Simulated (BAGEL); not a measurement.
**BH2SO2 (SMILES OB(O)[S]) at 4 levels**

We compute a comparison of 4 runs (UHF/STO-3G, UHF/3-21G, UHF/6-31G*, UHF/def2-SVPD) of BH2SO2. 

Program for the calculation: BAGEL 1.2.2.

### Step 1. Starting point

BH2SO2: 6 atoms, total charge 0, spin state doublet. As SMILES, `OB(O)[S]`. One bond was lengthened or shortened from a relaxed shape.

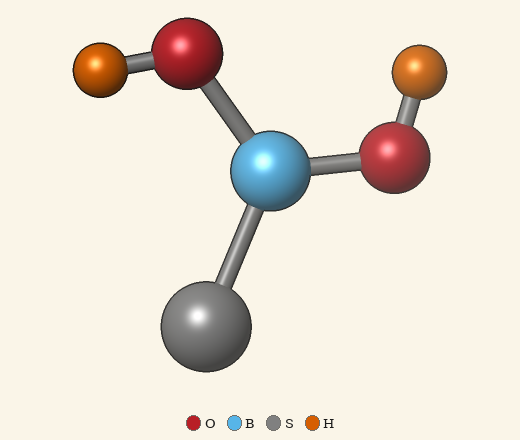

Viewed from a chosen angle; oxygen red, boron blue, sulfur grey, hydrogen orange.

### Step 2. The energy at UHF/STO-3G (density fitting with qzvpp-jkfit) (run 1)

Contents of calc.json:

```json
{ "bagel": [

{
  "title": "molecule",
  "basis": "sto-3g",
  "df_basis": "qzvpp-jkfit",
  "angstrom": true,
  "geometry": [
    { "atom": "O", "xyz": [       0.211585,       1.240667,      -0.435654 ] },
    { "atom": "B", "xyz": [      -0.131800,      -0.234300,      -0.021200 ] },
    { "atom": "O", "xyz": [       0.605100,      -0.858600,       0.929400 ] },
    { "atom": "S", "xyz": [      -1.507300,      -1.149900,      -0.785000 ] },
    { "atom": "H", "xyz": [      -0.351715,       1.618167,      -1.113654 ] },
    { "atom": "H", "xyz": [       1.306000,      -0.295400,       1.271800 ] }
  ]
},

{ "title": "uhf", "nopen": 1 },

{ "title": "print", "file": "orbitals.molden", "orbitals": true }

]}
```

Run with:

```sh
$ BAGEL_NUM_THREADS=1 BAGEL calc.json > calc.out
```

The log of the run:

```text
* using 1 threads per process

  ===============================================================
  ===============================================================

  *** Geometry ***

  { "atom" : "O", "xyz" : [      0.399838,      2.344521,     -0.823267 ] },
  { "atom" : "B", "xyz" : [     -0.249066,     -0.442763,     -0.040062 ] },
  { "atom" : "O", "xyz" : [      1.143473,     -1.622519,      1.756311 ] },
  { "atom" : "S", "xyz" : [     -2.848384,     -2.172996,     -1.483435 ] },
  { "atom" : "H", "xyz" : [     -0.664645,      3.057892,     -2.104501 ] },
  { "atom" : "H", "xyz" : [      2.467982,     -0.558225,      2.403354 ] },

  Number of auxiliary basis functions:      393

  Since a DF basis is specified, we compute 2- and 3-index integrals:
    o Being stored without compression. Storage requirement is 0.002 GB

  Number of basis functions:       26
  Number of electrons      :       39

    * METHOD: MOLECULE                             0.10

  *** Open-shell HF ***

  === Nuclear Repulsion ===
   132.9702127185

      * DIIS with orbital gradients will be used.

  === UHF iteration (sto-3g) ===
      0       -566.36891459          0.04419061           0.02
      1       -566.46209202          0.01467952           0.02
      2       -566.47142711          0.00474068           0.02
      3       -566.47248900          0.00074038           0.02
      4       -566.47257628          0.00011946           0.02
      5       -566.47258550          0.00003702           0.02
      6       -566.47258730          0.00000994           0.02
      7       -566.47258777          0.00000471           0.02
      8       -566.47258797          0.00000222           0.02
      9       -566.47258802          0.00000109           0.02
     10       -566.47258803          0.00000045           0.02
     11       -566.47258803          0.00000018           0.02
     12       -566.47258803          0.00000008           0.02
     13       -566.47258803          0.00000003           0.02
     14       -566.47258803          0.00000002           0.02
     15       -566.47258803          0.00000001           0.02
    * SCF iteration converged.

    * S^2 (UHF) is 0.7538

    * Permanent dipole moment:
           (   -0.069799,    -0.268421,     0.068937) a.u.

    * METHOD: UHF                                  0.38

    * METHOD: PRINT                                0.00

  ===============================================================
```

It took 0.6 s on 1 thread of Arm Neoverse V1, shared host; peak memory 0.082 GiB.

### Step 3. The energy at UHF/3-21G (density fitting with qzvpp-jkfit) (run 2)

Contents of input.json:

```json
{ "bagel": [

{
  "title": "molecule",
  "basis": "3-21g",
  "df_basis": "qzvpp-jkfit",
  "angstrom": true,
  "geometry": [
    { "atom": "O", "xyz": [    0.211585,    1.240667,   -0.435654 ] },
    { "atom": "B", "xyz": [   -0.131800,   -0.234300,   -0.021200 ] },
    { "atom": "O", "xyz": [    0.605100,   -0.858600,    0.929400 ] },
    { "atom": "S", "xyz": [   -1.507300,   -1.149900,   -0.785000 ] },
    { "atom": "H", "xyz": [   -0.351715,    1.618167,   -1.113654 ] },
    { "atom": "H", "xyz": [    1.306000,   -0.295400,    1.271800 ] }
  ]
},
{
  "title": "uhf",
  "nopen": 1
},
{
  "title": "print",
  "file": "orbitals.molden",
  "orbitals": true
}

]}
```

Run with:

```sh
$ BAGEL_NUM_THREADS=1 BAGEL input.json > input.out
```

The log of the run:

```text
* using 1 threads per process

  ===============================================================
  ===============================================================

  *** Geometry ***

  { "atom" : "O", "xyz" : [      0.399838,      2.344521,     -0.823267 ] },
  { "atom" : "B", "xyz" : [     -0.249066,     -0.442763,     -0.040062 ] },
  { "atom" : "O", "xyz" : [      1.143473,     -1.622519,      1.756311 ] },
  { "atom" : "S", "xyz" : [     -2.848384,     -2.172996,     -1.483435 ] },
  { "atom" : "H", "xyz" : [     -0.664645,      3.057892,     -2.104501 ] },
  { "atom" : "H", "xyz" : [      2.467982,     -0.558225,      2.403354 ] },

  Number of auxiliary basis functions:      393

  Since a DF basis is specified, we compute 2- and 3-index integrals:
    o Being stored without compression. Storage requirement is 0.006 GB

  Number of basis functions:       44
  Number of electrons      :       39

    * METHOD: MOLECULE                             0.10

  *** Open-shell HF ***

  === Nuclear Repulsion ===
   132.9702127185

      * DIIS with orbital gradients will be used.

  === UHF iteration (3-21g) ===
      0       -570.09835890          0.06843529           0.03
      1       -570.21522878          0.04100339           0.03
      2       -570.24794001          0.02542036           0.04
      3       -570.26657453          0.00102786           0.03
      4       -570.26671545          0.00045489           0.03
      5       -570.26673226          0.00010375           0.03
      6       -570.26673732          0.00003655           0.03
      7       -570.26673861          0.00001315           0.03
      8       -570.26673889          0.00000835           0.03
      9       -570.26673900          0.00000486           0.04
     10       -570.26673902          0.00000212           0.03
     11       -570.26673902          0.00000081           0.04
     12       -570.26673902          0.00000029           0.03
     13       -570.26673902          0.00000014           0.04
     14       -570.26673903          0.00000007           0.04
     15       -570.26673903          0.00000004           0.04
     16       -570.26673903          0.00000002           0.03
     17       -570.26673903          0.00000002           0.03
     18       -570.26673903          0.00000001           0.04
     19       -570.26673903          0.00000001           0.04
    * SCF iteration converged.

    * S^2 (UHF) is 0.7531

    * Permanent dipole moment:
           (   -0.319914,    -0.634077,     0.026682) a.u.

    * METHOD: UHF                                  0.78

    * METHOD: PRINT                                0.01

  ===============================================================
```

Wall time 1 s (1 thread of Arm Neoverse V1, shared host); peak memory 0.082 GiB.

Run 3 isn't shown in full; the table further down has it.

### Step 4. A single-point energy at UHF/def2-SVPD (density fitting with qzvpp-jkfit) (run 4)

Contents of hf.json:

```json
{ "bagel": [

{
  "title": "molecule",
  "basis": "def2-svpd.json",
  "df_basis": "qzvpp-jkfit",
  "angstrom": true,
  "geometry": [
    { "atom": "O", "xyz": [    0.211585,    1.240667,   -0.435654 ] },
    { "atom": "B", "xyz": [   -0.131800,   -0.234300,   -0.021200 ] },
    { "atom": "O", "xyz": [    0.605100,   -0.858600,    0.929400 ] },
    { "atom": "S", "xyz": [   -1.507300,   -1.149900,   -0.785000 ] },
    { "atom": "H", "xyz": [   -0.351715,    1.618167,   -1.113654 ] },
    { "atom": "H", "xyz": [    1.306000,   -0.295400,    1.271800 ] }
  ]
},
{
  "title": "uhf",
  "nopen": 1
},
{
  "title": "print",
  "file": "orbitals.molden",
  "orbitals": true
}

]}
```

The basis set def2-SVPD is read from a file made from the Basis Set Exchange's data (not shown).

Run with:

```sh
$ BAGEL_NUM_THREADS=1 BAGEL hf.json > hf.out
```

The log of the run:

```text
* using 1 threads per process

  ===============================================================
  ===============================================================

  *** Geometry ***

  { "atom" : "O", "xyz" : [      0.399838,      2.344521,     -0.823267 ] },
  { "atom" : "B", "xyz" : [     -0.249066,     -0.442763,     -0.040062 ] },
  { "atom" : "O", "xyz" : [      1.143473,     -1.622519,      1.756311 ] },
  { "atom" : "S", "xyz" : [     -2.848384,     -2.172996,     -1.483435 ] },
  { "atom" : "H", "xyz" : [     -0.664645,      3.057892,     -2.104501 ] },
  { "atom" : "H", "xyz" : [      2.467982,     -0.558225,      2.403354 ] },

  Number of auxiliary basis functions:      393

  Since a DF basis is specified, we compute 2- and 3-index integrals:
    o Being stored without compression. Storage requirement is 0.037 GB

  Number of basis functions:      109
  Number of electrons      :       39

    * METHOD: MOLECULE                             0.17

  *** Open-shell HF ***

  === Nuclear Repulsion ===
   132.9702127185

      * DIIS with orbital gradients will be used.

  === UHF iteration (def2-svpd.json) ===
      0       -572.62948112          0.04639277           0.11
      1       -572.81634627          0.03647732           0.11
      2       -572.89561602          0.02293335           0.12
      3       -572.95936866          0.00141997           0.12
      4       -572.95982245          0.00057967           0.12
      5       -572.95988404          0.00012115           0.12
      6       -572.95989139          0.00003832           0.12
      7       -572.95989253          0.00001647           0.12
      8       -572.95989286          0.00000578           0.12
      9       -572.95989294          0.00000348           0.11
     10       -572.95989295          0.00000228           0.11
     11       -572.95989297          0.00000147           0.11
     12       -572.95989297          0.00000084           0.11
     13       -572.95989297          0.00000030           0.11
     14       -572.95989297          0.00000014           0.11
     15       -572.95989297          0.00000008           0.12
     16       -572.95989297          0.00000004           0.11
     17       -572.95989297          0.00000002           0.11
     18       -572.95989297          0.00000001           0.12
     19       -572.95989297          0.00000001           0.12
    * SCF iteration converged.

    * S^2 (UHF) is 0.7609

    * Permanent dipole moment:
           (   -0.088715,    -0.298196,     0.066738) a.u.

    * METHOD: UHF                                  2.44

    * METHOD: PRINT                                0.03

  ===============================================================
```

Wall time 2.8 s (1 thread of Arm Neoverse V1, shared host); peak memory 0.12 GiB.

### Step 5. All runs side by side

| run | level | energy (Eh) | dipole moment (D) | ⟨S²⟩ | wall time |
| --- | --- | --- | --- | --- | --- |
| 1 | UHF/STO-3G (density fitting with qzvpp-jkfit) | -566.472588 | 0.73 | 0.754 | 0.6 s |
| 2 | UHF/3-21G (density fitting with qzvpp-jkfit) | -570.266739 | 1.81 | 0.753 | 1 s |
| 3 | UHF/6-31G* (density fitting with qzvpp-jkfit, spherical functions) | -573.168204 | 1.13 | 0.758 | 1.5 s |
| 4 | UHF/def2-SVPD (density fitting with qzvpp-jkfit) | -572.959893 | 0.81 | 0.761 | 2.8 s |

### Step 6. Results

| quantity | value |
| --- | --- |
| run 4: total energy | -572.95989 Eh |
| run 4: dipole moment | 0.81 D |
| run 4: ⟨S²⟩ | 0.761 |

The dipole moment (its size) runs from 0.73 D (UHF/STO-3G) to 1.81 D (UHF/3-21G). In run 1 the basis is minimal, so the values are rough. All runs together took 5.9 s, the longest 2.8 s.
